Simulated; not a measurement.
# What other settings do to the phonons of MoS2 monolayer (2H)

Aim: a phonon run on MoS2 monolayer (2H) at the usual settings, then tests of other inputs against it.

Main program and level: unnamed code; DFT PBEsol, scalar-relativistic, plane waves, PAW.

## (1) The starting structure

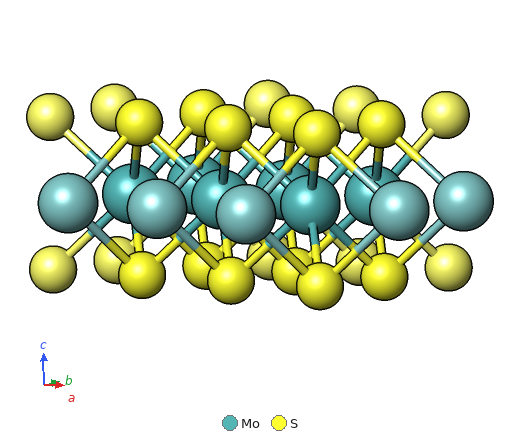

Start, viewed from a free direction; molybdenum teal, sulfur yellow. 3×2×1 cells are drawn. Some periodic images of atoms are drawn too.

The cell holds 3 atoms: 1 Mo and 2 S. Cell: a = 3.140 Å, b = 3.140 Å, c = 30.000 Å, α = 90.0°, β = 90.0°, γ = 120.0°. Vacuum lies along c.

## (2) Modes at Γ

The cell comes from relaxations at this level that are not shown. The zone centre comes first: it holds the modes that light can see, as far as symmetry allows. The response to a homogeneous field gives the Born charges and the dielectric tensor, and its change with displacement the Raman tensors.

input.yaml

```yaml
crystal:
  lattice:
    - [3.1404963714, 0.0, 0.0]
    - [-1.5702481857, 2.7197496381, 0.0]
    - [0.0, 0.0, 30.0]
  atoms:
    - { symbol: Mo, position: [0.3333333333, 0.6666666667, 0.3333333333] }
    - { symbol: S, position: [0.6666666667, 0.3333333333, 0.3852798264] }
    - { symbol: S, position: [0.6666666667, 0.3333333333, 0.2813868402] }
  periodic: [true, true, false]
kpoints:
  mp_grid: { grid: [12, 12, 1] }
hamiltonian:
  xc: pbesol
scf:
  occupations: { method: fixed }
output:
  eigenvalues: true
phonons:
  method: dfpt
  dielectric: true
  raman: true
```

Launch:

```bash
$ dft run input.yaml --threads 8 --pin off --max-ram 14336MiB --backend cpu --events-out ev --progress --plain --runs-dir out
```

Numbers of over 12 decimals in the logs are rounded to 6 here.

The program printed:

```text
Warning: phonons.dielectric: true without phonons.rigid_motions: the static dielectric tensor ε⁰ will be withheld (ε∞, Z* and the rows of modes are given); for a crystal or a slab, whose only rigid motions are the translations, set phonons.rigid_motions: translations
Engine: dft, aarch64-unknown-linux-gnu
Pseudopotentials: kind: paw
Pseudopotential: Mo, paw, valence charge 14, recommended cutoff 420 eV (normal), Mo.paw
Pseudopotential: S, paw, valence charge 6, recommended cutoff 420 eV (normal), S.paw
Functional definition: PBEsol
  exchange = pbesol_x
  correlation = pbesol_c
Crystal: 3 atoms, lattice volume = 256.241 Å³
Basis set: ecut = 420 eV, 4961 PW (Γ), exchange–correlation on 48×48×432 points (8 copies of the dense FFT grid, shifted against one another)
Bands: 17, of which v1, the nominal top of the filled ones, is band 13 counted from 1 (12 counted from 0)
Symmetry: 12 space group operations
k-points: 43 of 144 (irreducible under 2 space group operations, time reversal used)
Non-local potential: Mo, projectors of the file, l = 0: 3, l = 1: 2, l = 2: 2, l = 3: 1
Non-local potential: S, projectors of the file, l = 0: 2, l = 1: 2, l = 2: 2
PAW form: soft (Blöchl's): semilocal exchange-correlation on the pseudo side does not see the compensation charge
PAW frozen core: Mo, regenerated for the run's functional, and the local potential with it (the file was generated under x = pbe(κ = 0.804, μ = 0.219515), c = pbe(β = 0.066725))
PAW frozen core: S, regenerated for the run's functional, and the local potential with it (the file was generated under x = pbe(κ = 0.804, μ = 0.219515), c = pbe(β = 0.066725))
PAW one-centre angular grid: Mo, 590 points (default); XC on 64 Gauss nodes
PAW one-centre angular grid: S, 110 points (default); XC on 64 Gauss nodes
Initial density: superposition of atomic densities (neutral atoms: chi_scale 0, normalization atom), corrected by the library's trained network
Initial wavefunctions: pseudopotential atomic-orbital guess
Functional: x = pbesol(κ = 0.804, μ = 0.123457), c = pbesol(β = 0.046)
SCF iter   1: F=—  HF=-6670.138514 eV  |F-HF|=—  |Δ(HF+E_count)|=         —  Δρ=3.34e-3  dr2=3.74e-2  ethr=1.77e-3  ⟨swp⟩=8.0  Hψ=5112  notcnv=0  defer=79
preconditioner: auto → none  [insulator: Δε(μ)=1.804 eV  Ē_g=8.187 eV  n_scr=16 (ndim 8)  ℏωp=9.8 eV  f_vac=0.766  ε∞_Penn≈2.4]
SCF iter   2: F=—  HF=-6670.160345 eV  |F-HF|=—  |Δ(HF+E_count)|=   2.18e-2  Δρ=4.39e-3  dr2=1.49e-1  ethr=1.44e-4  ⟨swp⟩=4.7  Hψ=2185  notcnv=0  defer=86
SCF iter   3: F=—  HF=-6670.140945 eV  |F-HF|=—  |Δ(HF+E_count)|=   1.94e-2  Δρ=1.34e-3  dr2=5.64e-3  ethr=1.44e-4  ⟨swp⟩=3.8  Hψ=1380  notcnv=0  defer=86
SCF iter   4: F=—  HF=-6670.142018 eV  |F-HF|=—  |Δ(HF+E_count)|=   1.07e-3  Δρ=3.37e-4  dr2=8.85e-5  ethr=2.17e-5  ⟨swp⟩=3.5  Hψ=1566  notcnv=0  defer=86
SCF iter   5: F=—  HF=-6670.142173 eV  |F-HF|=—  |Δ(HF+E_count)|=   1.55e-4  Δρ=6.17e-5  dr2=1.07e-5  ethr=3.40e-7  ⟨swp⟩=3.7  Hψ=1913  notcnv=0  defer=86
SCF iter   6: F=—  HF=-6670.142178 eV  |F-HF|=—  |Δ(HF+E_count)|=   4.74e-6  Δρ=1.14e-5  dr2=1.91e-7  ethr=4.11e-8  ⟨swp⟩=2.8  Hψ=1295  notcnv=0  defer=86
SCF iter   7: F=—  HF=-6670.142174 eV  |F-HF|=—  |Δ(HF+E_count)|=   4.00e-6  Δρ=2.71e-6  dr2=6.55e-9  ethr=7.36e-10  ⟨swp⟩=3.7  Hψ=1905  notcnv=0  defer=86
SCF iter   8: F=—  HF=-6670.142174 eV  |F-HF|=—  |Δ(HF+E_count)|=   3.93e-8  Δρ=5.29e-7  dr2=6.64e-10  ethr=2.52e-11  ⟨swp⟩=3.6  Hψ=1758  notcnv=0  defer=85
SCF iter   9: F=-6670.142174 eV  HF=-6670.142174 eV  |F-HF|=4.95e-10  |Δ(HF+E_count)|=   5.02e-9  Δρ=1.12e-7  dr2=3.62e-11  ethr=1.00e-12  ⟨swp⟩=19.8  Hψ=8600  notcnv=0
SCF 1 converged in 9 iterations: F = -6670.142174 eV  dr2 = 3.62e-11
  greatest PAW one-centre occupation: 0.999 electrons in one spin orbital (limit 2), on the Mo atom at site 0 (counted from 0), in its partial waves of l = 0
DFPT response loops at Γ: preconditioner auto → none (the input reference at scf.mixing.eps_inf says where Resta's filter doesn't serve); β = 0.50; Broyden in place of MSR1
── the response to a field inside a basis, on 18×18×2 k-points: an SCF that follows is theirs, and a resumed run solves both again ──
Bands: 14, of which v1, the nominal top of the filled ones, is band 13 counted from 1 (12 counted from 0)
k-points: 90
Initial density: handed on by an earlier stage of this run
Initial wavefunctions: pseudopotential atomic-orbital guess (no wavefunctions were taken with the density)
Eigensolver: Dense (90 Hₖ)
SCF iter   1: F=—  HF=-6670.135442 eV  |F-HF|=—  |Δ(HF+E_count)|=         —  Δρ=8.64e-5  dr2=3.65e-6  ethr=1.00e-1
preconditioner: auto → none  [insulator: Δε(μ)=1.838 eV  Ē_g=7.318 eV  n_scr=16 (ndim 8)  ℏωp=9.8 eV  f_vac=0.767  ε∞_Penn≈2.8]
SCF iter   2: F=—  HF=-6670.135444 eV  |F-HF|=—  |Δ(HF+E_count)|=   1.60e-6  Δρ=4.24e-5  dr2=1.00e-6  ethr=1.40e-8
SCF iter   3: F=—  HF=-6670.135446 eV  |F-HF|=—  |Δ(HF+E_count)|=   1.80e-6  Δρ=3.25e-5  dr2=8.80e-6  ethr=3.86e-9  recentre
SCF iter   4: F=—  HF=-6670.135444 eV  |F-HF|=—  |Δ(HF+E_count)|=   1.22e-6  Δρ=2.42e-6  dr2=6.57e-9  ethr=3.86e-9
SCF iter   5: F=—  HF=-6670.135444 eV  |F-HF|=—  |Δ(HF+E_count)|=  9.98e-10  Δρ=3.51e-7  dr2=3.00e-10  ethr=2.53e-11
SCF iter   6: F=-6670.135444 eV  HF=-6670.135444 eV  |F-HF|=2.64e-11  |Δ(HF+E_count)|=  8.28e-11  Δρ=7.55e-8  dr2=1.39e-11  ethr=1.16e-12
SCF 1 converged in 6 iterations: F = -6670.135444 eV  dr2 = 1.39e-11
DFPT response loops at Γ: mixed as the last ones told, above
DFPT response loops at Γ: mixed as the last ones told, above
SCF converged after 9 iterations
Free energy (F): -6670.142174 eV
Harris-Foulkes:  -6670.142174 eV  (|F-HF|=4.95e-10)
Internal energy: -6670.142174 eV  (E = F + TS)
E sigma→0 (E₀):  -6670.142174 eV
Fermi energy:    -5.968588 eV
--- Per-component energies (eV) ---
  E_band       = -576.735697
  E_kinetic    = 656.640059
  E_local      = -45293.655818  (includes V_loc(G=0)·N_el)
  E_nonlocal   = 201.396907
  E_hartree    = 22209.078520
  E_xc         = -375.678529
  E_vxc        = -404.535748  (∫ρ·V_xc dr)
  E_paw        = -4311.919333  (= ΣΔE_a)
  E_vpaw       = -154.738827  (= ΣTr[D̂ρ^β])
  E_aug_tail   = 0.000032  (compensation charges beyond the density's cutoff)
  E_ewald      = 20243.662789
  E_core_change = 0.333198  (= ΣΔE_core)
  E_smearing   = -0.000000  (= −TS)
  E_closure    = -0.000000  (closes the sum)
  Σ components = -6670.142174   (vs F -6670.142174, Δ=0.00e0)
--- Band table (eV; the first three rows and the last of 43) ---
  k-point 0: bands = [... 9 lower, -7.8161, -7.4269, -7.4269, -6.0406, -3.0715, -3.0715, -2.7949, -2.7949]
  k-point 1: bands = [... 9 lower, -8.2929, -7.5998, -7.1150, -6.0835, -3.2189, -3.1069, -2.9204, -2.8818]
  k-point 2: bands = [... 9 lower, -8.1509, -8.0052, -7.0303, -6.3011, -3.6042, -3.2856, -3.2093, -2.4506]
  k-point 42: bands = [... 9 lower, -9.2861, -8.9547, -7.5992, -6.4850, -3.6960, -2.9767, -2.8226, -1.1739]
--- Phonons (Γ-DFPT): 4 representative perturbations + reference, on 43 of 144 k-points (Σ response iterations 21) ---
  k mesh reduced under 2 symmetry operations, with k and −k counted as one. Each operation leaves every solved perturbation unchanged. A smaller set is not considered because the run solves the response to a homogeneous field
  ASR residual: 4.054e-5 → 0.000e0 eV/Å²; symmetrization residual: 1.151e-5 eV/Å²
  ASR residual per site (eV/Å²): 4.05e-5 1.87e-5 1.87e-5
  Γ frequencies (cm⁻¹): 0.00 0.00 0.00 285.69 285.69 386.45 386.45 406.71 472.22
  ε∞ (high-frequency dielectric tensor):
        3.833302     0.000000     0.000000
        0.000000     3.833302     0.000000
        0.000000     0.000000     1.170101
  α∞ (the layer's polarisability for a field applied outside it; Å, Gaussian; ε∞ is over the cell's 30.000 Å):
        6.764010     0.000000     0.000000
        0.000000     6.764010     0.000000
        0.000000     0.000000     0.406086
  ε⁰ (static dielectric tensor): not given — the deck does not say what the cell's rigid motions are, and on a molecule in a box or a wire the rigid rotations would enter the sum over the modes at Γ. For a crystal or a slab, whose only rigid motions are the translations, set phonons.rigid_motions: translations.
  Born effective charges Z* (e; rows j = field, columns β = displacement):
    site 0:
        -1.13160   -0.00000    0.00000
         0.00000   -1.13160    0.00000
         0.00000    0.00000   -0.08071
    site 1:
         0.56580    0.00000   -0.00000
        -0.00000    0.56580   -0.00000
         0.00000   -0.00000    0.04036
    site 2:
         0.56580    0.00000    0.00000
        -0.00000    0.56580    0.00000
        -0.00000    0.00000    0.04036
  Z* charge neutrality: 9.929e-4 e pre-enforcement
  solved inside a basis spanned on kpoints, on 18×18×2 k-points transformed towards the longest dipole: ε∞ is read to err by 1.2e-2, Z* by 1.5e-2 e (field_mesh: kpoints solves on kpoints); Z* is corrected for what the basis lacks
  Raman tensors (in the event stream and the table raman_tensors.tsv): an entry may err by 2.8e-2 Å², one of the second-order susceptibility by 7.7e-3 pm/V (basis, points and sum rule); their sum over the sites missed zero by 2.165e-4 Å² ahead of its enforcement
  optical modes at Γ without the LO–TO term, one row a degenerate level:
      ω (cm⁻¹)  modes    IR ((D/Å)²/amu)  static Raman (Å⁴/amu)  depolarisation
        285.69      2             0.0000                 0.0004           0.750
        386.45      2             1.5373               318.9006           0.750
        406.71      1             0.0000                88.5900           0.099
        472.22      1             0.0039                 0.0000               —
```

It took 3.1 min on 8 threads of Arm Neoverse V1, shared host; peak memory 3 GiB; 22 min of CPU time.

Numbers from this step:

- gap on the k-mesh: 1.806 eV
- sum-rule residual before enforcement: 4.05e-5 eV/Å²
- miss of the charge sum rule: 9.93e-4 e
- estimated error of the dielectric tensor: 0.01191
- estimated error of the Born charges: 0.01500 e
- point group: -6m2
- area per atom: 2.847 Å²
- highest optical mode at the zone centre (no LO-TO term): 472.2 cm⁻¹
- lowest optical zone-centre mode: 285.7 cm⁻¹
- largest Born charge (third of the trace): -0.7813 e

Without the LO-TO term. Patterns of degenerate modes are one choice out of their space. Modes at Γ, with each element's share of the kinetic energy:

```tsv
mode	frequency (cm⁻¹)	symmetry	Mo %	S %
1	0.0	acoustic	60	40
2	0.0	acoustic	60	40
3	0.0	acoustic	60	40
4	285.7	E''	0	100
5	285.7	E''	0	100
6	386.4	E'	40	60
7	386.4	E'	40	60
8	406.7	A1'	0	100
9	472.2	A2''	40	60
```

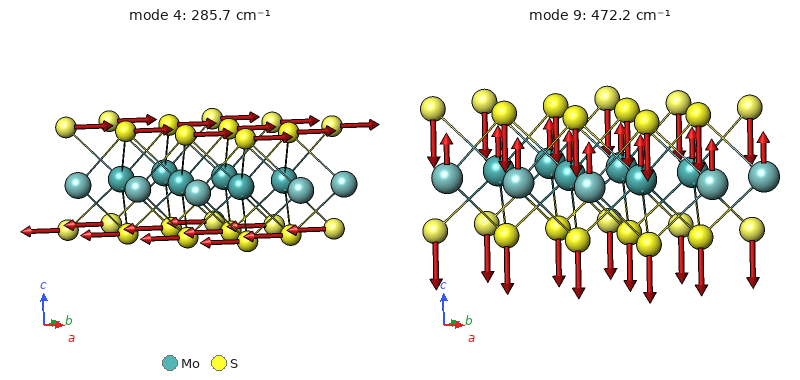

Displacement patterns of modes 4 and 9 at Γ; arrows are exaggerated. 3×2×1 cells are drawn. Some periodic images of atoms are drawn too.

Before it was imposed, the acoustic sum rule was missed by 4.1e-5 eV/Å² and the charge sum rule by 9.9e-4 e. Small misses are needed for a sound result but don't prove that mesh and cutoff are converged. The lowest optical mode is real, 286 cm⁻¹.

## (3) The dispersion

Stability and thermal properties need the whole zone. Linear response on a 6×6×1 q mesh gives force constants as far as a supercell of that size would, and the tensors from the zone-centre run are typed in so that the long-range dipole term is interpolated apart.

input.yaml, the sections that differ from step 2:

```yaml
phonons:
  method: dfpt
  qmesh: [6, 6, 1]
  temperatures: { t_max: 1000, t_step: 50 }
  qpath:
    path:
      - [0.0, 0.0, 0.0]
      - [0.5, 0.0, 0.0]
      - [0.33333333, 0.33333333, 0.0]
      - [0.0, 0.0, 0.0]
    npoints: 10
  isolated: true
  non_analytic_term:
    high_frequency_dielectric_tensor: [[3.8333, 0.0, 0.0], [0.0, 3.8333, 0.0], [0.0, 0.0, 1.1701]]
    born_effective_charges:
      - { species: Mo, tensor: [[-1.1316, 0.0, 0.0], [0.0, -1.1316, 0.0], [0.0, 0.0, -0.0807]] }
      - { species: S, tensor: [[0.5658, 0.0, 0.0], [0.0, 0.5658, 0.0], [0.0, 0.0, 0.0404]] }
      - { species: S, tensor: [[0.5658, 0.0, 0.0], [0.0, 0.5658, 0.0], [0.0, 0.0, 0.0404]] }
    source: "zone-centre run at this cell"
# crystal, kpoints, hamiltonian, scf, output: as in step 2
```

The program printed:

```text
Warning: phonons: the dynamical matrix that this run interpolates holds no multipole term above the dipole-dipole one, and a site of this crystal is no centre of inversion, so its interpolated transverse optical and acoustic branches and sound speeds can stay off near Gamma, and the density of states and the thermodynamics with them. What a run solves at a wave vector of phonons.qpoints, Gamma apart, where the deck admits one, is free of this, and under fd what a larger phonons.supercell samples
[...]
Crystal: 3 atoms, lattice volume = 256.241 Å³
Basis set: ecut = 420 eV, 4961 PW (Γ), exchange–correlation on 48×48×432 points (8 copies of the dense FFT grid, shifted against one another)
Bands: 17, of which v1, the nominal top of the filled ones, is band 13 counted from 1 (12 counted from 0)
Symmetry: 12 space group operations
k-points: 19 of 144 (time reversal used)
[...]
SCF iter   1: F=—  HF=-6670.138508 eV  |F-HF|=—  |Δ(HF+E_count)|=         —  Δρ=3.34e-3  dr2=3.73e-2  ethr=1.77e-3  ⟨swp⟩=7.9  Hψ=2264  notcnv=0  defer=35
[...]
SCF iter  10: F=-6670.142174 eV  HF=-6670.142174 eV  |F-HF|=4.27e-11  |Δ(HF+E_count)|=  3.03e-10  Δρ=1.28e-8  dr2=2.07e-13  ethr=1.00e-12  ⟨swp⟩=17.8  Hψ=3418  notcnv=0
SCF 1 converged in 10 iterations: F = -6670.142174 eV  dr2 = 2.07e-13
[...]
NSCF: frozen V_eff on 19 k-points
[...]
DFPT response loops at q = (0, 0, 0) (fractional): preconditioner auto → none (the input reference at scf.mixing.eps_inf says where Resta's filter doesn't serve); β = 0.50; Broyden in place of MSR1
[...]
SCF converged after 10 iterations
Free energy (F): -6670.142174 eV
[...]
Internal energy: -6670.142174 eV  (E = F + TS)
E sigma→0 (E₀):  -6670.142174 eV
Fermi energy:    -5.968595 eV
[...]
--- Band table (eV; the first three rows and the last of 19) ---
  k-point 0: bands = [... 9 lower, -7.8161, -7.4269, -7.4269, -6.0406, -3.0715, -3.0715, -2.7949, -2.7949]
  k-point 1: bands = [... 9 lower, -8.2929, -7.5998, -7.1150, -6.0835, -3.2189, -3.1069, -2.9204, -2.8818]
  k-point 2: bands = [... 9 lower, -8.1509, -8.0052, -7.0303, -6.3011, -3.6042, -3.2856, -3.2093, -2.4507]
  k-point 18: bands = [... 9 lower, -9.5309, -8.9141, -8.1440, -5.9686, -4.1621, -2.9128, -2.2535, -0.8391]
--- Phonons (Γ-DFPT): 4 representative perturbations + reference (Σ response iterations 19) ---
  ASR residual: 4.241e-5 → 0.000e0 eV/Å²; symmetrization residual: 2.779e-6 eV/Å²
  ASR residual per site (eV/Å²): 4.24e-5 1.77e-5 1.77e-5
  Γ frequencies (cm⁻¹): 0.00 0.00 0.00 285.69 285.69 386.45 386.45 406.71 472.22
--- Phonons (arbitrary-q DFPT): 7 irreducible q on the 6×6×1 mesh ---
  q = [0.0000, 0.0000, 0.0000] (star 1, of the zone-centre solve; hermiticity 1.76e-7, symmetrization 9.38e-14): -0.00 -0.00 0.00 285.69 285.69 386.45 386.45 406.71 472.22
  q = [0.0000, 0.1667, 0.0000] (star 6, 6 solved perturbations on 78 of 144 k-point pairs; hermiticity 3.72e-7, symmetrization 4.74e-10): 45.76 81.29 129.74 292.30 307.97 372.14 383.10 410.47 450.06
[...]
q = [0.1667, 0.1667, 0.0000] (star 6, 4 solved perturbations in 444 linear systems a pass and spin channel, the states on 144 of 144 k-point pairs; hermiticity 3.50e-7, symmetrization 1.23e-10): 105.24 141.98 188.02 303.79 328.82 353.37 380.23 409.70 416.34
[...]
sum rule: each row above includes the acoustic sum rule's correction from the zone centre's row sums; it moved no ω² by more than (0.39 cm⁻¹)²
  mesh force constants: q→R imaginary residual 7.64e-19; ASR residual 4.241e-5 → 0.000e0 eV/Å²; symmetrization residual 1.066e-14 eV/Å²
  interpolated dispersion: 31 rows × 9 modes
  density of states and harmonic sums: on the 24×24×1 q-mesh, interpolated from the force constants of a 6×6×1 supercell (with the dipole–dipole term of supplied tensors)
  largest difference from the sums on the solved wave vectors: F 2.60e-2 eV, S 3.27e-5 and C_V 6.73e-6 eV/K
  zero-point energy: 0.164058 eV/cell   skipped modes (ω ≤ 0): 3   left out of the sums: 5.79e-4 of the cell's modes: C_V's classical limit lies that fraction below 3 k_B per atom; for a crystal, a wire or a layer, F and S can be off by more, and a phonons.interpolated_qmesh denser along its periods is the remedy for the sampling
```

Wall time 4 min (8 threads); peak memory 1.8 GiB; 31 min of CPU time.

This step gave:

```
sum-rule residual before enforcement                       : 4.24e-5 eV/Å²
lowest frequency on the path                               : 0 cm⁻¹
highest frequency on the path or at a solved wavevector    : 472.2 cm⁻¹
mean frequency                                             : 294.3 cm⁻¹
lowest mode on the q mesh (acoustic modes at Γ apart)      : 45.76 cm⁻¹
zero-point energy per atom                                 : 54.69 meV
heat capacity at 300 K                                     : 20.86 J/(mol atoms K)
vibrational entropy at 300 K                               : 21.26 J/(mol atoms K)
edges of the widest gap between branches, on path and mesh : 235.9, 285.7 cm⁻¹
```

Frequencies (cm⁻¹) solved at each irreducible wavevector; negative means imaginary. Frequencies by wavevector, by row:

```tsv
q in reciprocal lattice units	star	mode 1	mode 2	mode 3	mode 4	mode 5	mode 6	mode 7	mode 8	mode 9
0 0 0	1	0	0	0	285.7	285.7	386.4	386.4	406.7	472.2
0 0.1667 0	6	45.8	81.3	129.7	292.3	308	372.1	383.1	410.5	450.1
0 0.3333 0	6	128.8	137.9	213.8	302.6	335	353.4	373.5	405.2	411.5
0 -0.5 0	3	156.5	171.9	235.9	307	334.4	353.6	368	388.5	409.7
0.1667 0.1667 0	6	105.2	142	188	303.8	328.8	353.4	380.2	409.7	416.3
0.1667 0.3333 0	12	164	179	220.9	317.8	333.9	346.6	376.6	385.9	403.9
0.3333 0.3333 0	2	179.8	186.1	235.1	323.7	336.2	336.4	376.7	383.5	395.6
```

Symmetry leaves 7 wavevectors to solve. The lowest mode among them, the acoustic zeros apart, lies at q = (0, 0.167, 0) and is real, 45.8 cm⁻¹.

## (4) Test: finite displacements in a 5×5×3 supercell

The change under test: finite displacements in a 5×5×3 supercell. Against the base run the input also has no typed dielectric and Born tensors and a cap on SCF iterations.

input.yaml, the sections that differ from step 3:

```yaml
scf:
  occupations: { method: fixed }
  max_iter: 80
phonons:
  method: fd
  supercell: [5, 5, 3]
  temperatures: { t_max: 1000, t_step: 50 }
  qpath:
    path:
      - [0.0, 0.0, 0.0]
      - [0.5, 0.0, 0.0]
      - [0.33333333, 0.33333333, 0.0]
      - [0.0, 0.0, 0.0]
    npoints: 10
# crystal, kpoints, hamiltonian, output: as in step 3
```

The program printed:

```text
Error: 2 input errors — fix all and re-run
  1. invalid value for `phonons.supercell`: axis 0: the count 5 must divide kpoints.mp_grid.grid dimension 12 — the displaced supercells solve the k-mesh folded onto them, whose points must be the deck's own; the next dimension that the batch's repeats divide is 15
  2. invalid value for `phonons.supercell`: axis 1: the count 5 must divide kpoints.mp_grid.grid dimension 12 — the displaced supercells solve the k-mesh folded onto them, whose points must be the deck's own; the next dimension that the batch's repeats divide is 15
```

Elapsed: 0.01 s, on 8 threads; peak memory 0.08 GiB.

The input was rejected at the start.

The program's message: “Error: 2 input errors — fix all and re-run
  1. invalid value for `phonons.supercell`: axis 0: the count 5 must divide kpoints.mp_grid.grid dimension 12 — the displaced supercells solve the k-mesh fol …”

The fault put into the input: a supercell that doesn't divide the k mesh.

(Continued in part 2 of 2.)

[Logs are printed without paths, hosts, clocks, repeated set-up lines and the standing remarks that a program may print on its own settings, such as how far it seeks lower states.]

[Hosts, paths, dates, database ids (printed as entryN), source tags and the programs' standing remarks are cut or masked in the printed files.]
